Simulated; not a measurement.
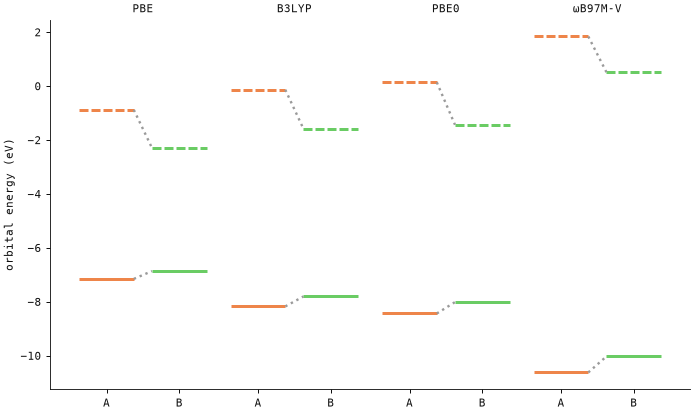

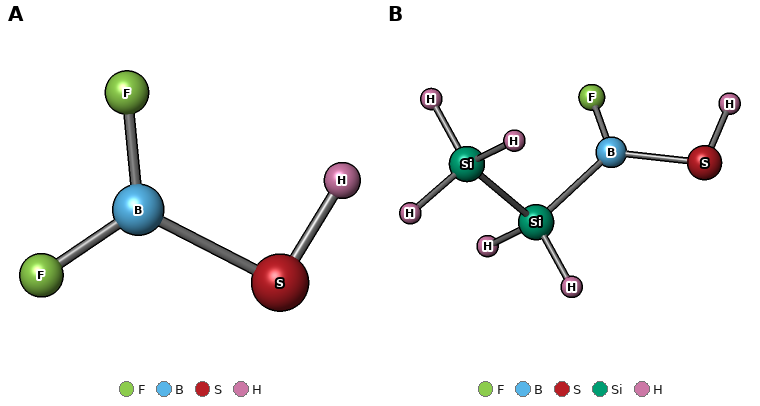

One change: A, BHSF₂ (SMILES FB(F)S), becomes B, BSi₂H₆SF (SMILES FB(S)[SiH2][SiH3]). F on B is replaced by Si₂H₅. HOMO (solid) and LUMO (dashed) computed in def2-TZVPP at PBE0-D4/def2-TZVP geometries, both minima by their frequencies, gas phase. Empty levels above zero depend strongly on the basis.

> What does the change do to HOMO and LUMO?

PBE: the HOMO rises by 0.29 eV, the LUMO falls by 1.42 eV, and the separation goes from 6.27 to 4.57 eV. B3LYP: the HOMO rises by 0.37 eV, the LUMO falls by 1.45 eV, and the separation goes from 8.04 to 6.21 eV. PBE0: the HOMO rises by 0.42 eV, the LUMO falls by 1.57 eV, and the separation goes from 8.58 to 6.58 eV. ωB97M-V: the HOMO rises by 0.60 eV, the LUMO falls by 1.33 eV, and the separation goes from 12.46 to 10.54 eV.

> Do the functionals agree on the effect?

They agree on the direction for both levels; the HOMO shift lies between 0.29 and 0.60 eV and the LUMO shift between −1.57 and −1.33 eV, while the separations themselves differ by up to 6.2 eV between functionals.

Caveats: one conformer of each flexible molecule.
